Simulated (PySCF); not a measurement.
# C2H10BPS (SMILES C[S+](C)[BH2-]P): levels of theory compared

Aim: a comparison of 3 runs (HF/STO-3G, CAM-B3LYP/def2-SVP, TPSSh/6-311+G**) of C2H10BPS. The job is set up through a Python script.

Program for the calculation: PySCF 2.14.0.

## Step 1: The system as given

The species is C2H10BPS (15 atoms), meant as a singlet with charge 0. SMILES: `C[S+](C)[BH2-]P`. The coordinates come from a GFN2-xTB relaxation. This is one conformer, not always the lowest.

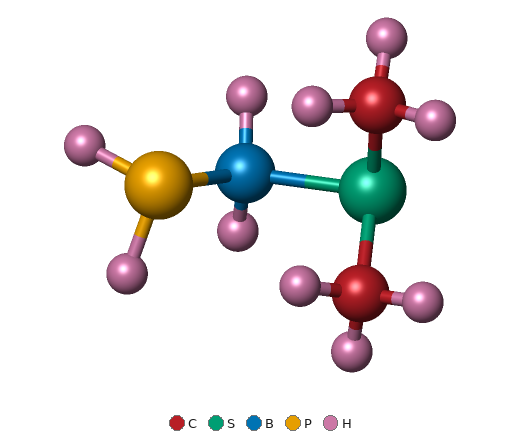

Viewed from a chosen angle; carbon red, sulfur teal, boron blue, phosphorus amber, hydrogen pink.

## Step 2: Energy and gradient at HF/STO-3G (run 1)

File calc.py:

```python
from pyscf import gto

system = gto.M(
    atom='''
C       -0.372710      -1.749470      -0.078680
S        0.470210      -0.488010      -1.080460
C        1.888800      -0.179700       0.011480
B       -0.647210       1.127140      -0.762010
P       -0.968580       1.270590       1.175690
H       -1.304230      -1.990260      -0.581390
H        0.256480      -2.632020      -0.018220
H       -0.575720      -1.342060       0.909150
H        2.435150      -1.107390       0.152430
H        2.519720       0.552640      -0.482260
H        1.527520       0.215620       0.958720
H        0.045940       2.008030      -1.147680
H       -1.617870       0.932120      -1.409090
H       -2.270500       0.798280       1.207220
H       -1.386990       2.584490       1.145070
''',
    basis='sto-3g',
    spin=0,
    verbose=4,
    charge=0,
    max_memory=1860,
)

myscf = system.RHF()
myscf.conv_tol = 1e-10
myscf.kernel()
if not myscf.converged:
    myscf = myscf.newton().run(myscf.mo_coeff, myscf.mo_occ)

energy = myscf.e_tot
print('E = %.10f Eh' % energy)
grad = myscf.nuc_grad_method().kernel()
myscf.analyze()
```

Launch:

```bash
$ OMP_NUM_THREADS=1 python calc.py
```

Log:

```text
PySCF version 2.14.0

[... 81 lines left out ...]
Total Energy =                        -835.104257412102243
[... 7 lines left out ...]
MO #1   energy= -90.9133030226357  occ= 2
[... 5 lines left out ...]
MO #7   energy= -7.16205858185352  occ= 2
[... 5 lines left out ...]
MO #13  energy= -4.98377051380005  occ= 2
[... 5 lines left out ...]
MO #19  energy= -0.611652525149798 occ= 2
[... 5 lines left out ...]
MO #25  energy= -0.417101301621571 occ= 2
[... 5 lines left out ...]
MO #31  energy= 0.402461830306746  occ= 0
[... 5 lines left out ...]
MO #37  energy= 0.671744583182961  occ= 0
[... 5 lines left out ...]
MO #43  energy= 0.848472270388945  occ= 0
[... 61 lines left out ...]
Dipole moment(X, Y, Z, Debye):  2.78252, -4.16700, -0.07859
```

It took 6.6 s on 1 thread of Intel Xeon at 2.70GHz, shared host; peak memory 0.12 GiB.

## Step 3: Energy and forces at CAM-B3LYP/def2-SVP (run 2)

File mol.xyz:

```xyz
15

C     -0.372710    -1.749470    -0.078680
S      0.470210    -0.488010    -1.080460
C      1.888800    -0.179700     0.011480
B     -0.647210     1.127140    -0.762010
P     -0.968580     1.270590     1.175690
H     -1.304230    -1.990260    -0.581390
H      0.256480    -2.632020    -0.018220
H     -0.575720    -1.342060     0.909150
H      2.435150    -1.107390     0.152430
H      2.519720     0.552640    -0.482260
H      1.527520     0.215620     0.958720
H      0.045940     2.008030    -1.147680
H     -1.617870     0.932120    -1.409090
H     -2.270500     0.798280     1.207220
H     -1.386990     2.584490     1.145070
```

File run.py:

```python
from pyscf import gto, dft

mol = gto.M(
    atom='mol.xyz',
    spin=0,
    basis='def2-svp',
    verbose=4,
    max_memory=1860,
)

mf = dft.RKS(mol, xc='cam-b3lyp')
mf.grids.level = 5
mf.conv_tol = 1e-10
mf.kernel()
if not mf.converged:
    mf = mf.newton().run(mf.mo_coeff, mf.mo_occ)

energy = mf.e_tot
print('E(%s) = %.9f' % ('CAM-B3LYP', energy))
grad = mf.nuc_grad_method().kernel()
dip = mf.dip_moment()
pop, q = mf.mulliken_pop()
```

Launch:

```bash
$ OMP_NUM_THREADS=1 python run.py
```

Log:

```text
PySCF version 2.14.0

[... 83 lines left out ...]
converged SCF energy = -846.232965925459
[... 13 lines left out ...]
Dipole moment(X, Y, Z, Debye):  2.29117, -3.64763, -0.22167
[... 144 lines left out ...]
charge of   14H =     -0.03653
```

It took 2.3 min on 1 thread of Intel Xeon at 2.70GHz, shared host; peak memory 1.4 GiB.

## Step 4: Energy and gradient at TPSSh/6-311+G(d,p) (run 3)

File job.py:

```python
# C[S+](C)[BH2-]P
import pyscf.grad
from pyscf import gto, dft

molecule = gto.M(
    atom='''
C     -0.704320    -3.306019    -0.148684
S      0.888568    -0.922205    -2.041773
C      3.569315    -0.339584     0.021694
B     -1.223050     2.129986    -1.439990
P     -1.830351     2.401067     2.221732
H     -2.464638    -3.761046    -1.098668
H      0.484677    -4.973797    -0.034431
H     -1.087953    -2.536126     1.718045
H      4.601767    -2.092664     0.288051
H      4.761581     1.044338    -0.911339
H      2.886594     0.407463     1.811718
H      0.086814     3.794627    -2.168801
H     -3.057331     1.761452    -2.662794
H     -4.290623     1.508531     2.281315
H     -2.621031     4.883978     2.163869
''',
    verbose=4,
    unit='bohr',
    spin=0,
    max_memory=1860,
    basis='6-311+g**',
)

calc0 = dft.RKS(molecule)
calc0.xc = 'tpssh'
calc0.grids.level = 5
calc0.conv_tol = 1e-10
calc0.kernel()
if not calc0.converged:
    calc0 = calc0.newton().run(calc0.mo_coeff, calc0.mo_occ)

e_tot = calc0.e_tot
print('E(%s) = %.9f' % ('TPSSH', e_tot))
grad = calc0.Gradients().kernel()
dip = calc0.dip_moment()
pop, q = calc0.mulliken_pop()
```

Launch:

```bash
$ OMP_NUM_THREADS=1 python job.py
```

Log:

```text
PySCF version 2.14.0

[... 84 lines left out ...]
converged SCF energy = -846.713763428576
[... 13 lines left out ...]
Dipole moment(X, Y, Z, Debye):  2.21699, -3.58053, -0.29197
[... 202 lines left out ...]
charge of   14H =      0.03240
```

Run time: 4 min. Hardware: 1 thread of Intel Xeon at 2.70GHz, shared host; peak memory 2.7 GiB.

## Step 5: All runs side by side

| run | level | integration grid | energy (Eh) | dipole moment (D) | HOMO energy (eV) | LUMO energy (eV) | wall time |
| --- | --- | --- | --- | --- | --- | --- | --- |
| 1 | HF/STO-3G | – | -835.104257 | 5.01 | -5.98 | 10.14 | 6.6 s |
| 2 | CAM-B3LYP/def2-SVP | 5 | -846.232966 | 4.31 | -7.41 | 1.75 | 2.3 min |
| 3 | TPSSh/6-311+G** | 5 | -846.713763 | 4.22 | -5.73 | -0.45 | 4 min |

## Step 6: What came out

```
                       quantity          value
            run 3: total energy  -846.71376 Eh
           run 3: dipole moment         4.22 D
             run 3: HOMO energy       -5.73 eV
             run 3: LUMO energy       -0.45 eV
           run 3: HOMO–LUMO gap        5.28 eV
run 3: largest force on an atom     0.934 eV/Å
```

What this shows: The dipole moment (its size) runs from 4.22 D (TPSSh/6-311+G**) to 5.01 D (HF/STO-3G). The two ends differ in method and basis. The HOMO–LUMO gap runs from 5.28 eV (TPSSh/6-311+G**) to 16.12 eV (HF/STO-3G). Totals of different functionals can't be ranked against each other. In run 1 the basis is minimal, so the values are rough. All runs together took 6.3 min, the longest 4 min.
